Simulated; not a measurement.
## Electronic structure of C₁₄H₁₀CoN₂O₈ (charge −2, doublet) in real space

The calculation's input:

```
crystal:
  periodic: [false, false, false]
  atoms:
    - {symbol: Co, position_ang: [-0.655272, -0.012428, -0.661047]}
    - {symbol: N, position_ang: [-0.701449, -0.085197, 1.274606]}
    - {symbol: C, position_ang: [-0.228579, 0.955642, 2.025908]}
    - {symbol: C, position_ang: [-0.501401, 1.077777, 3.385754]}
    - {symbol: C, position_ang: [-1.301754, 0.110263, 4.037383]}
    - {symbol: C, position_ang: [-1.802729, -0.954242, 3.241689]}
    - {symbol: C, position_ang: [-1.491437, -1.015442, 1.887501]}
    - {symbol: H, position_ang: [0.365037, 1.696826, 1.471449]}
    - {symbol: H, position_ang: [-0.083503, 1.935557, 3.938175]}
    - {symbol: H, position_ang: [-1.544267, 0.191565, 5.108460]}
    - {symbol: H, position_ang: [-2.433284, -1.744700, 3.680107]}
    - {symbol: H, position_ang: [-1.840396, -1.821282, 1.225022]}
    - {symbol: N, position_ang: [1.278970, 0.096085, -0.692120]}
    - {symbol: C, position_ang: [2.045453, -0.921257, -0.193189]}
    - {symbol: C, position_ang: [3.409748, -1.022649, -0.451936]}
    - {symbol: C, position_ang: [4.050203, -0.058130, -1.264823]}
    - {symbol: C, position_ang: [3.239144, 0.981497, -1.792681]}
    - {symbol: C, position_ang: [1.881308, 1.022812, -1.494264]}
    - {symbol: H, position_ang: [1.499736, -1.661566, 0.409549]}
    - {symbol: H, position_ang: [3.974446, -1.861796, -0.013137]}
    - {symbol: H, position_ang: [5.124753, -0.123617, -1.496520]}
    - {symbol: H, position_ang: [3.668247, 1.768170, -2.434281]}
    - {symbol: H, position_ang: [1.206941, 1.809241, -1.864109]}
    - {symbol: O, position_ang: [-2.585027, 0.000114, -0.668507]}
    - {symbol: C, position_ang: [-3.092479, 1.201391, -0.734359]}
    - {symbol: O, position_ang: [-4.298031, 1.461119, -0.770667]}
    - {symbol: C, position_ang: [-2.018331, 2.341464, -0.744071]}
    - {symbol: O, position_ang: [-2.328091, 3.532706, -0.804889]}
    - {symbol: O, position_ang: [-0.785301, 1.901758, -0.661035]}
    - {symbol: O, position_ang: [-0.618190, -1.928377, -0.754807]}
    - {symbol: C, position_ang: [-0.682074, -2.392633, -1.979948]}
    - {symbol: O, position_ang: [-0.717769, -3.590418, -2.267605]}
    - {symbol: C, position_ang: [-0.684188, -1.272964, -3.075361]}
    - {symbol: O, position_ang: [-0.705017, -1.555926, -4.276039]}
    - {symbol: O, position_ang: [-0.645418, -0.061343, -2.590213]}
basis:
  gaussian: {orbitals: def2-TZVP, fitting: {mean_field: def2-universal-jkfit}, initial_orbitals: start.molden}
total_charge: -2
magnetization: {spin_polarized: true, initial_magnetization: 1}
hamiltonian: {xc: pbe0, dispersion: d4}
scf: {omitted_lower_state_checks: [starts]}
output: {orbitals: {seedname: orbitals}}
```

Launched as:

```sh
dft run in.yaml --threads 2 --pin off --events-out ev --progress --plain --max-ram 32768MiB --backend cuda --devices 0, --max-vram 18GiB
```

Geometry: PBE-D4/def2-SVP; the highest occupied orbital lies above zero, a sign that basis and functional describe the outermost electron poorly.

Theory: UKS PBE0-D4/def2-TZVP.

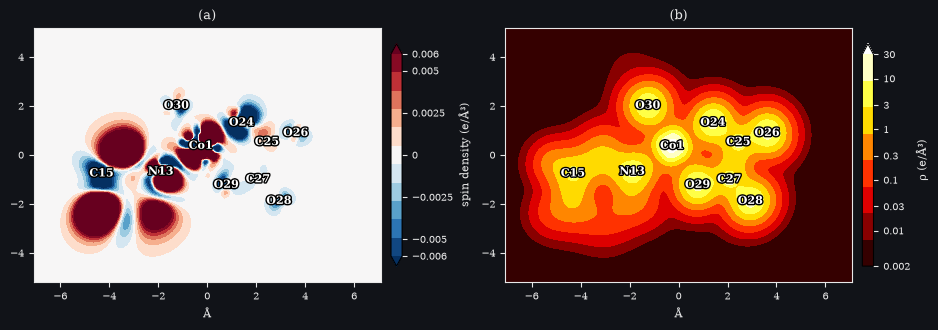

Figure 1. (a) spin density; (b) total electron density on the plane of atoms Co1, O24 and C25.

What does the map show?

- The section cuts through Co, N, C and O sites.
- C–O (1.23 Å): the density is about 3.2 e/Å³ at the midpoint.
- Co–O (1.92 Å): ρ is about 0.62 e/Å³ halfway.
- Co–N (1.94 Å): ρ is about 0.7 e/Å³ halfway.
- C–O (1.31 Å): ρ at the midpoint is about 2.7 e/Å³.
- The unpaired spin (1 electron) lies mostly on Co1 (about 0.2), C5 (about 0.1), C16 (about 0.1), N2 (about 0.1), N13 (about 0.1), C14 (about 0.1) and C3 (about 0.1), in electrons by Hirshfeld's partition.

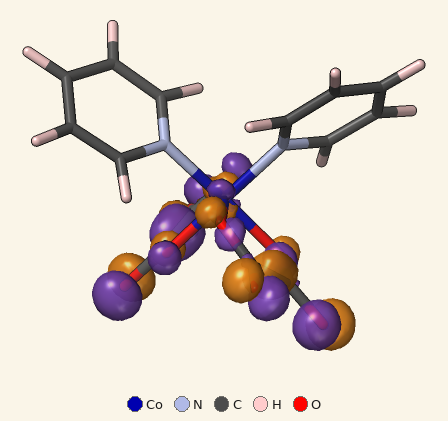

Figure 2. The HOMO−1 (α) at ±0.15 Å⁻³ᐟ² (orange and purple are the two phases), seen at a tilt.

Describe this orbital and give its energy.

It lies mainly on O26 (about 15 %), O34 (about 15 %), O32 (about 10 %) and O28 (about 10 %). Its energy is −0.20 eV.

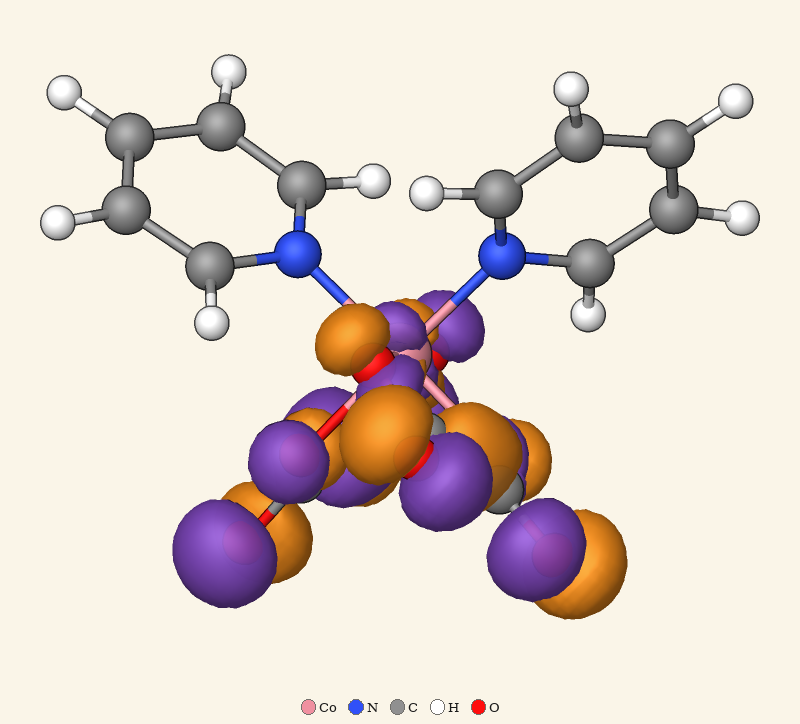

Figure 3. The HOMO (β) at ±0.1 Å⁻³ᐟ² (orange and purple are the two phases), seen at a tilt.

Describe this orbital and give its energy.

By Hirshfeld shares it lies mainly on O26 (about 15 %), O34 (about 15 %), O32 (about 10 %) and O28 (about 10 %). Its energy is −0.19 eV.

Run time: the PBE0-D4/def2-TZVP single point behind this (35 atoms in its input) needed 21 s (wall time) on one NVIDIA H100 GPU, with 2 threads of AMD EPYC 7R13. The host and GPU were shared, and the program was a development build.
